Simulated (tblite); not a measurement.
## Geometry relaxation of NbOF4 (charge −1)

NbOF4, charge −1, SMILES [O]=[Nb-]([F])([F])([F])[F], computed with GFN2-xTB geometry optimisation, gas phase (tblite 0.8.0).

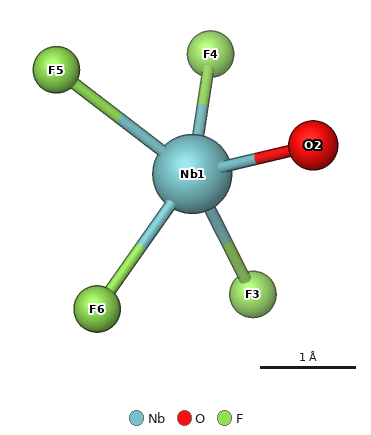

*The input geometry (ball-and-stick view, seen at a tilt; atoms are numbered from 1 in the order of the input). Sticks mark near contacts.*

Input:
```
{"job": {"xc": "GFN2-xTB", "basis": "xTB", "kind": "relax"}, "charge": -1, "multiplicity": 1}
Nb     0.007100    -0.003200     0.065600
O     -0.002400    -0.002100     1.762000
F      1.819100     0.010400    -0.461500
F     -0.010300     1.821400    -0.463900
F     -1.815600    -0.013400    -0.452000
F      0.005200    -1.811200    -0.471700
```

The first line tells a small driver script what to run in tblite; the rest is the geometry in Å.

Launch command:
```bash
OMP_NUM_THREADS=1 python <driver script> task.json out
```

Output:
```
step      E/eV     max force
  0    -690.29228    0.308
  1    -690.29393    0.100
  2    -690.29424    0.065
  3    -690.29445    0.052
  4    -690.29455    0.042
  5    -690.29463    0.036
  6    -690.29470    0.031
  7    -690.29475    0.024
  8    -690.29476    0.010
  9    -690.29477    0.008
 10    -690.29477    0.010
 11    -690.29478    0.006
 12    -690.29478    0.003
 13    -690.29478    0.003
 14    -690.29478    0.005
 15    -690.29478    0.009
 16    -690.29478    0.010
 17    -690.29479    0.007
 18    -690.29479    0.003
```

Trajectory as extended XYZ (Å, eV, eV/Å), 12 frames, from step=0 to step=18:
```
6
Properties=species:S:1:pos:R:3:forces:R:3 step=0 energy=-690.29228
Nb    0.0071   -0.0032    0.0656   -0.0980   0.1050  -0.2730
O    -0.0024   -0.0021    1.7620    0.0250  -0.0070   0.2810
F     1.8191    0.0104   -0.4615   -0.0170  -0.0040  -0.0030
F    -0.0103    1.8214   -0.4639    0.0060  -0.0990   0.0130
F    -1.8156   -0.0134   -0.4520    0.0590   0.0160  -0.0070
F     0.0052   -1.8112   -0.4717    0.0250  -0.0110  -0.0100
6
Properties=species:S:1:pos:R:3:forces:R:3 step=1 energy=-690.29393
Nb    0.0057   -0.0017    0.0617   -0.0700   0.0690  -0.0180
O    -0.0021   -0.0022    1.7660    0.0240  -0.0050   0.0410
F     1.8188    0.0104   -0.4615   -0.0190  -0.0030  -0.0040
F    -0.0102    1.8200   -0.4637    0.0040  -0.0730   0.0050
F    -1.8148   -0.0131   -0.4521    0.0380   0.0160  -0.0140
F     0.0056   -1.8113   -0.4719    0.0220  -0.0040  -0.0100
6
Properties=species:S:1:pos:R:3:forces:R:3 step=3 energy=-690.29445
Nb    0.0025    0.0013    0.0612   -0.0060  -0.0090   0.0510
O    -0.0009   -0.0024    1.7677    0.0150   0.0000  -0.0240
F     1.8177    0.0103   -0.4617   -0.0270   0.0010  -0.0010
F    -0.0100    1.8165   -0.4636    0.0010  -0.0220  -0.0050
F    -1.8130   -0.0122   -0.4529    0.0010   0.0150  -0.0180
F     0.0068   -1.8114   -0.4723    0.0150   0.0150  -0.0020
6
Properties=species:S:1:pos:R:3:forces:R:3 step=4 energy=-690.29455
Nb    0.0015    0.0020    0.0620    0.0110  -0.0280   0.0300
O    -0.0002   -0.0025    1.7679    0.0120   0.0010  -0.0050
F     1.8168    0.0102   -0.4618   -0.0260   0.0020   0.0000
F    -0.0099    1.8150   -0.4636    0.0000  -0.0060  -0.0070
F    -1.8125   -0.0117   -0.4535   -0.0090   0.0130  -0.0180
F     0.0074   -1.8111   -0.4725    0.0110   0.0180   0.0000
6
Properties=species:S:1:pos:R:3:forces:R:3 step=6 energy=-690.29470
Nb    0.0007    0.0014    0.0641    0.0130  -0.0230  -0.0150
O     0.0014   -0.0026    1.7686    0.0050   0.0000   0.0310
F     1.8141    0.0103   -0.4620   -0.0080   0.0020  -0.0020
F    -0.0098    1.8126   -0.4641    0.0000   0.0100  -0.0050
F    -1.8122   -0.0101   -0.4555   -0.0130   0.0060  -0.0110
F     0.0089   -1.8097   -0.4727    0.0040   0.0040   0.0020
6
Properties=species:S:1:pos:R:3:forces:R:3 step=8 energy=-690.29476
Nb    0.0008    0.0002    0.0648   -0.0030   0.0020  -0.0010
O     0.0024   -0.0026    1.7699    0.0020  -0.0020   0.0100
F     1.8127    0.0105   -0.4621    0.0060   0.0020  -0.0030
F    -0.0098    1.8121   -0.4646    0.0000   0.0050  -0.0010
F    -1.8128   -0.0091   -0.4568   -0.0050   0.0020  -0.0050
F     0.0098   -1.8090   -0.4728    0.0000  -0.0090   0.0010
6
Properties=species:S:1:pos:R:3:forces:R:3 step=9 energy=-690.29477
Nb    0.0008    0.0001    0.0648   -0.0040   0.0040   0.0060
O     0.0025   -0.0027    1.7702    0.0020  -0.0020   0.0010
F     1.8127    0.0105   -0.4622    0.0050   0.0010  -0.0030
F    -0.0098    1.8122   -0.4647    0.0000   0.0030   0.0000
F    -1.8129   -0.0090   -0.4570   -0.0020   0.0010  -0.0040
F     0.0098   -1.8091   -0.4727    0.0000  -0.0080   0.0010
6
Properties=species:S:1:pos:R:3:forces:R:3 step=11 energy=-690.29478
Nb    0.0006    0.0001    0.0652   -0.0010   0.0020   0.0060
O     0.0027   -0.0028    1.7707    0.0000  -0.0010  -0.0060
F     1.8130    0.0107   -0.4625    0.0000   0.0010  -0.0020
F    -0.0098    1.8126   -0.4648    0.0000  -0.0010   0.0010
F    -1.8133   -0.0088   -0.4576    0.0020   0.0010  -0.0020
F     0.0099   -1.8097   -0.4726   -0.0010  -0.0020   0.0020
6
Properties=species:S:1:pos:R:3:forces:R:3 step=13 energy=-690.29478
Nb    0.0005    0.0002    0.0654    0.0010  -0.0010  -0.0020
O     0.0029   -0.0030    1.7708    0.0000  -0.0010   0.0000
F     1.8130    0.0108   -0.4627   -0.0010   0.0010  -0.0010
F    -0.0098    1.8125   -0.4647    0.0000   0.0000   0.0020
F    -1.8133   -0.0087   -0.4579    0.0020   0.0000  -0.0010
F     0.0099   -1.8099   -0.4725   -0.0010   0.0010   0.0030
6
Properties=species:S:1:pos:R:3:forces:R:3 step=14 energy=-690.29478
Nb    0.0005    0.0002    0.0655    0.0010  -0.0020  -0.0050
O     0.0029   -0.0030    1.7707    0.0000  -0.0010   0.0030
F     1.8129    0.0109   -0.4628   -0.0010   0.0010  -0.0010
F    -0.0098    1.8125   -0.4646    0.0000   0.0010   0.0020
F    -1.8133   -0.0086   -0.4580    0.0010   0.0000  -0.0010
F     0.0099   -1.8100   -0.4723   -0.0010   0.0010   0.0030
6
Properties=species:S:1:pos:R:3:forces:R:3 step=16 energy=-690.29478
Nb    0.0005    0.0003    0.0655    0.0010  -0.0030  -0.0100
O     0.0031   -0.0036    1.7705   -0.0010   0.0010   0.0090
F     1.8126    0.0114   -0.4636    0.0000  -0.0010  -0.0010
F    -0.0099    1.8126   -0.4640    0.0000   0.0020   0.0020
F    -1.8128   -0.0083   -0.4590    0.0000  -0.0010  -0.0010
F     0.0096   -1.8104   -0.4710    0.0000   0.0020   0.0020
6
Properties=species:S:1:pos:R:3:forces:R:3 step=18 energy=-690.29479
Nb    0.0007    0.0002    0.0652    0.0000   0.0000  -0.0010
O     0.0032   -0.0040    1.7705   -0.0010   0.0020   0.0020
F     1.8124    0.0118   -0.4644    0.0010  -0.0020  -0.0020
F    -0.0100    1.8129   -0.4632    0.0000   0.0000   0.0020
F    -1.8125   -0.0081   -0.4600   -0.0010  -0.0010  -0.0010
F     0.0093   -1.8107   -0.4697    0.0010   0.0010   0.0000
```

Results in brief:

| quantity | value |
| --- | --- |
| outcome | converged |
| total energy | −690.2948 eV |
| hardware | 1 CPU thread, shared host |
| peak memory | 0.17 GiB |

Cost: the GFN2-xTB geometry optimisation behind this (6 atoms in its input) needed 0.14 s of wall time on one thread of Arm Neoverse N1. The machine was shared, so the time is rough.
